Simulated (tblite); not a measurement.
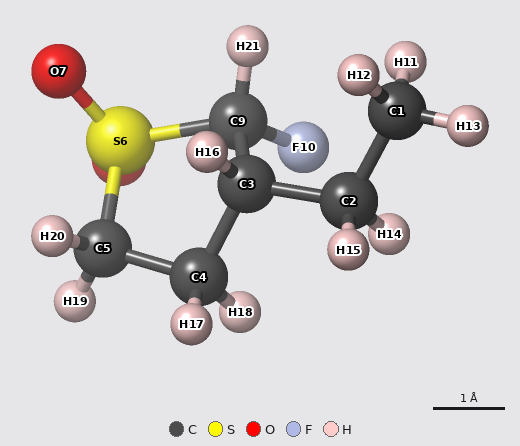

Starting structure of C$_{6}$H$_{11}$FO$_{2}$S. Style: ball-and-stick. Shown at a tilt.

Theory: GFN2-xTB geometry optimisation, gas phase in tblite 0.8.0.

```xyz
21

C    -2.7177   -0.0957    0.0554
C    -1.5300    0.2025   -0.8407
C    -0.2141    0.3394   -0.0352
C     0.9670    0.6705   -0.9646
C     2.2073    0.6450   -0.0604
S     1.9230   -0.6437    1.1323
O     1.9981   -0.0456    2.4530
O     2.7393   -1.7884    0.7806
C     0.2021   -0.9308    0.7138
F     0.0449   -2.0039   -0.1089
H    -2.6307   -1.0623    0.5558
H    -2.8505    0.6787    0.8218
H    -3.6455   -0.1192   -0.5353
H    -1.4267   -0.5987   -1.5821
H    -1.7174    1.1354   -1.3809
H    -0.3336    1.1660    0.6951
H     0.8555    1.6353   -1.4495
H     1.0597   -0.1079   -1.7368
H     3.1191    0.4401   -0.6258
H     2.3191    1.5931    0.4796
H    -0.3778   -1.0927    1.6321
```

### Predict the outcome.

The energy falls by 0.175 eV in 58 geometry steps. The atom that moves furthest after the best rigid fit is H21 (0.19 Å). By element the largest moves are H 0.19 Å, O 0.18 Å, F 0.17 Å, C 0.09 Å, S 0.03 Å. Among the contacts that change: S6–C9 1.794 → 1.858 Å, C5–S6 1.779 → 1.833 Å, C4–C5 1.535 → 1.514 Å, S6–O8 1.449 → 1.431 Å. Among the angles between lasting bonds that change: C3–C9–H21 112.8° → 116.1°, O7–S6–O8 121.1° → 117.9°, S6–C9–F10 112.2° → 109.1°.

History of the run:

```tsv
step	E − E(0), eV
0	0.0000
1	-0.0994
2	-0.1335
3	-0.1490
4	-0.1553
5	-0.1595
6	-0.1620
7	-0.1637
8	-0.1656
9	-0.1666
10	-0.1671
13	-0.1679
15	-0.1684
18	-0.1689
20	-0.1693
23	-0.1699
25	-0.1704
28	-0.1710
30	-0.1714
33	-0.1719
35	-0.1722
38	-0.1725
40	-0.1726
43	-0.1730
45	-0.1733
48	-0.1739
50	-0.1743
53	-0.1746
55	-0.1747
58	-0.1747
```

Final geometry:

```xyz
21

C    -2.7329   -0.0362    0.0869
C    -1.5352    0.1982   -0.8258
C    -0.2182    0.2987   -0.0500
C     0.9691    0.6449   -0.9646
C     2.2140    0.7021   -0.1041
S     1.9256   -0.6104    1.1420
O     1.8774   -0.0201    2.4511
O     2.7971   -1.7276    0.9423
C     0.1753   -0.9881    0.6462
F     0.1734   -2.0507   -0.2052
H    -2.6748   -1.0126    0.5597
H    -2.7788    0.7238    0.8635
H    -3.6537    0.0059   -0.4887
H    -1.4611   -0.6159   -1.5489
H    -1.6778    1.1284   -1.3794
H    -0.3050    1.0640    0.7285
H     0.7935    1.5911   -1.4782
H     1.0699   -0.1400   -1.7171
H     3.1306    0.4762   -0.6369
H     2.3043    1.6341    0.4454
H    -0.4013   -1.2487    1.5326
```

The end point in the same view:

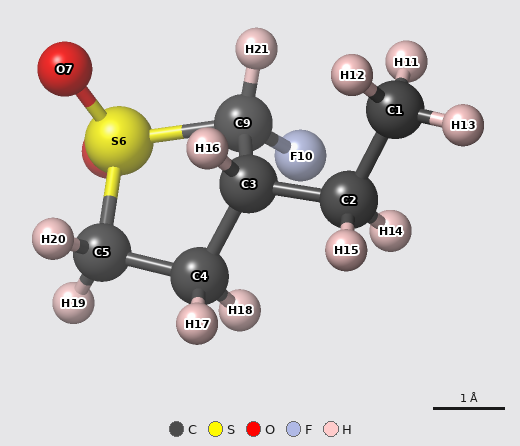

Time and hardware: the GFN2-xTB geometry optimisation behind this (21 atoms in its input) took 0.6 s on one thread of Intel Xeon Platinum 8488C, with a peak memory of 0.18 GiB. The host was shared with other jobs, which can slow a run.
